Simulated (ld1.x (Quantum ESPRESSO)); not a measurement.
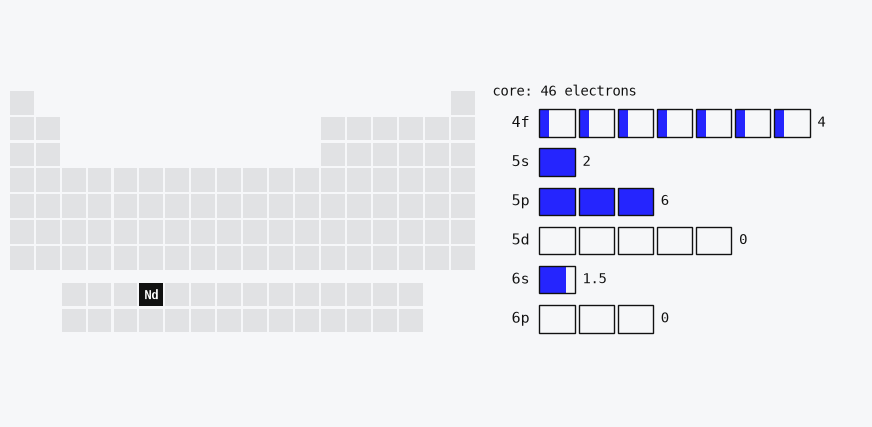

Fig. 1: Left, the place of neodymium in the periodic table; right, the valence shells of the reference configuration: a box for each of the 2l + 1 orbitals, shaded by the share of the shell that is filled, with the electron count at the right.

Run report: Nd, pseudopotential generation

System: neodymium (Nd, Z = 60), core [Kr] 4d10, reference valence 4f4 5s2 5p6 5d0 6s1.5 6p0 (an ion of charge +0.5), valence charge 14.
Method: RRKJ potential, LDA (PZ), scalar-relativistic, made with ld1.x (Quantum ESPRESSO) 7.5.

## Outcome

- outcome: ended with an error
- hardware: 1 CPU thread, shared host

## Diagnosis

The generator stopped with the message “compute_phi: phi has nodes before r_c”. In words: the RRKJ expansion in Bessel functions gave a pseudo-wave with a node inside its radius.

## The input
```
 &input
   title='Nd', zed=60., rel=1, dft='PZ', iswitch=3,
   config='[Xe] 4f4 5d0 6s1.5 6p0',
   nld=4, rlderiv=2.90, eminld=-5.0, emaxld=5.0, deld=0.02
 /
 &inputp
   pseudotype=2, tm=.false., rho0=0.001, lloc=0,
   nlcc=.true., rcore=0.70,
   file_pseudopw='Nd.UPF', file_wfcaegen='ae.wfc', file_wfcncgen='nc.wfc', file_beta='beta', file_chi='chi'
 /
4
5P  2  1   6.00   0.00  1.75  1.75  0.0
5D  3  2   0.00   0.00  2.65  2.65  0.0
4F  4  3   4.00   0.00  0.80  0.80  0.0
5S  1  0   2.00   0.00  1.60  1.60  0.0
 &test
   configts(1)='4f4 5s2 5p6 5d0 6s1.5 6p0'
 /
```

Launched with:
```bash
ld1.x < Nd.in > Nd.out
```

## The program's output
```
     Program LD1 v.7.5
     --------------------------- All-electron run ----------------------------

     Nd
     scalar relativistic calculation

     atomic number is 60.00
     dft =PZ   lsd =0 sic =0 latt =0  beta=0.20 tr2=1.0E-14
     Exchange-correlation= PZ
                           (   1   1   0   0   0   0   0)
     mesh =1257 r(mesh) = 100.04854 a.u. xmin = -7.00 dx = 0.01250
     1 Ry =  13.60569312 eV, c = 137.03599908

     n l     nl                  e(Ry)          e(Ha)          e(eV)
     1 0     1S 1( 2.00)     -3187.1445     -1593.5723    -43363.3104
     2 0     2S 1( 2.00)      -515.7528      -257.8764     -7017.1744
     2 1     2P 1( 6.00)      -461.2906      -230.6453     -6276.1782
     3 0     3S 1( 2.00)      -112.0182       -56.0091     -1524.0858
     3 1     3P 1( 6.00)       -94.8417       -47.4208     -1290.3868
     4 0     4S 1( 2.00)       -22.4092       -11.2046      -304.8922
     4 1     4P 1( 6.00)       -16.7795        -8.3897      -228.2961
     3 2     3D 1(10.00)       -70.9544       -35.4772      -965.3844
     5 0     5S 1( 2.00)        -3.1937        -1.5969       -43.4531
     5 1     5P 1( 6.00)        -1.8401        -0.9201       -25.0361
     4 2     4D 1(10.00)        -8.7762        -4.3881      -119.4057
     4 3     4F 1( 4.00)        -0.3517        -0.1759        -4.7854
     5 2     5D 1( 0.00)        -0.3439        -0.1720        -4.6792
     6 0     6S 1( 1.50)        -0.4391        -0.2195        -5.9739
     6 1     6P 1( 0.00)        -0.2388        -0.1194        -3.2494

     final scf error:  2.8E-15 reached in  33 iterations

     Etot =  -19234.021761 Ry,   -9617.010880 Ha, -261692.197596 eV

     Ekin =   20467.223377 Ry,   10233.611688 Ha,  278470.760347 eV
     Encl =  -46716.661434 Ry,  -23358.330717 Ha, -635612.559196 eV
     Eh   =    7445.709447 Ry,    3722.854724 Ha,  101304.037819 eV
     Exc  =    -430.293151 Ry,    -215.146575 Ha,   -5854.436565 eV

     normalization and overlap integrals

     s(1S/1S) =  1.000000  <r> =   0.0236  <r2> =    0.0008  r(max) =   0.0151
     s(2S/2S) =  1.000000  <r> =   0.1010  <r2> =    0.0120  r(max) =   0.0857
     s(2P/2P) =  1.000000  <r> =   0.0888  <r2> =    0.0096  r(max) =   0.0693
     s(3S/3S) =  1.000000  <r> =   0.2667  <r2> =    0.0812  r(max) =   0.2449
     s(3P/3P) =  1.000000  <r> =   0.2647  <r2> =    0.0812  r(max) =   0.2389
     s(4S/4S) =  1.000000  <r> =   0.6076  <r2> =    0.4168  r(max) =   0.5659
     s(4P/4P) =  1.000000  <r> =   0.6435  <r2> =    0.4712  r(max) =   0.5875
     s(3D/3D) =  1.000000  <r> =   0.2418  <r2> =    0.0689  r(max) =   0.1956
     s(5S/5S) =  1.000000  <r> =   1.4711  <r2> =    2.4366  r(max) =   1.3240
     s(5P/5P) =  1.000000  <r> =   1.7289  <r2> =    3.4005  r(max) =   1.5003
     s(4D/4D) =  1.000000  <r> =   0.7075  <r2> =    0.5813  r(max) =   0.6176
     s(4F/4F) =  1.000000  <r> =   1.1156  <r2> =    1.7597  r(max) =   0.6657
     s(5D/5D) =  1.000000  <r> =   3.0410  <r2> =   11.1620  r(max) =   2.2104
     s(6S/6S) =  1.000000  <r> =   4.1524  <r2> =   19.4244  r(max) =   3.5990
     s(6P/6P) =  1.000000  <r> =   5.3972  <r2> =   32.8811  r(max) =   4.6793

     ------------------------ End of All-electron run ------------------------

     --------------------- Generating NC pseudopotential ---------------------

      Generating local pot.: lloc=0, matching radius rcloc =   1.6000

      Computing core charge for nlcc:

       r > 0.71 : true rho core
       r < 0.71 : rho core = a sin(br)/r    a=  63.96  b=   3.42

      Integrated core pseudo-charge :  22.40

      Wfc   5P  rcut= 1.743  Estimated cut-off energy=       58.14 Ry
     l=   1 Node at 0.30290242
      This function has    1 nodes for 0 < r <    1.743

 %%%%%%%%%%%%%%%%%%%%%%%%%%%%%%%%%%%%%%%%%%%%%%%%%%%%%%%%%%%%%%%%%%%%%%%%%%%%%%
     Error in routine compute_phi (1):
     phi has nodes before r_c
 %%%%%%%%%%%%%%%%%%%%%%%%%%%%%%%%%%%%%%%%%%%%%%%%%%%%%%%%%%%%%%%%%%%%%%%%%%%%%%

     stopping ...
```

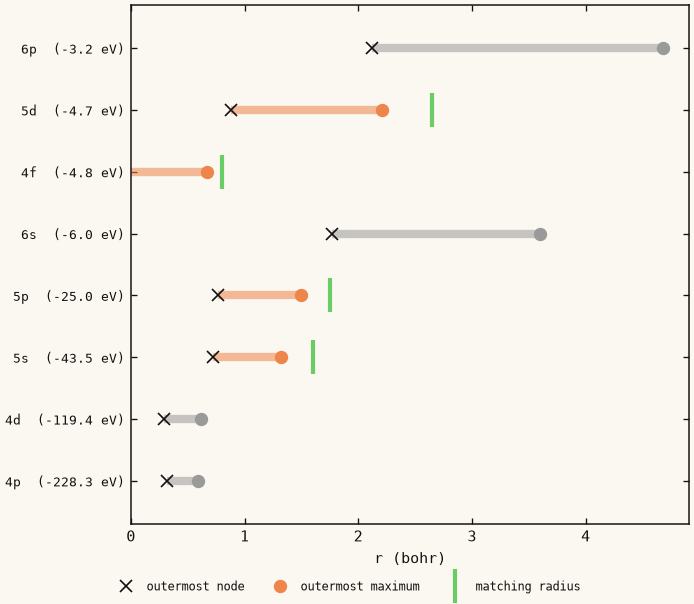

Fig. 2: Outer shells of the all-electron reference atom: each bar runs from the outermost node (or the nucleus) to the outermost maximum of u(r); the tick is the radius chosen for the pseudo-wave. Shells without a tick have no pseudo-wave of their own. Levels, nodes and maxima are from ld1.x, scalar-relativistic.

- Radii against the shells: 5s: 1.60 bohr, outside the maximum; 5p: 1.75 bohr, outside the maximum; 4f: 0.80 bohr, outside the maximum; 5d: 2.65 bohr, outside the maximum.

Time and hardware: the run behind this lasted 0.12 s of wall time on one thread (processor not recorded).
